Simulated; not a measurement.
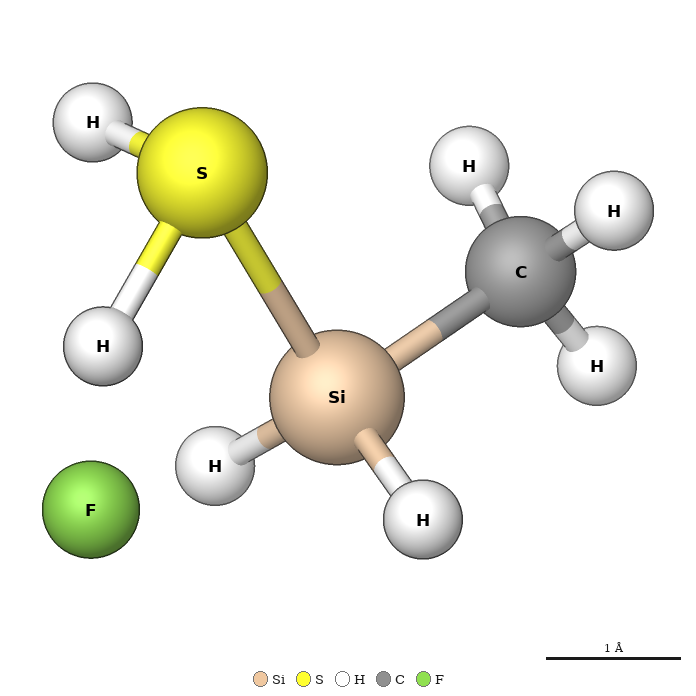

(Drawn from a calculation with the program.)

A ball-and-stick model of a molecule.

Geometry: start.

Count the atoms of each element.

Answer. CH₇FSSi, 11 atoms: 1 carbon, 7 hydrogen, 1 fluorine, 1 sulfur and 1 silicon. Judged by distances it falls into 2 fragments: CH7SSi, F.

How many bonds of each kind are drawn?

Answer. 3 C–H, 2 S–H, 2 Si–H, 1 S–Si, 1 C–Si. Sticks follow a distance rule.

The PBE0-D4/def2-SVP run behind this (11 atoms in its input) needed 2.2 min on 4 threads of Intel Xeon at 2.5 GHz. The host was shared with other jobs. The program was a development build.
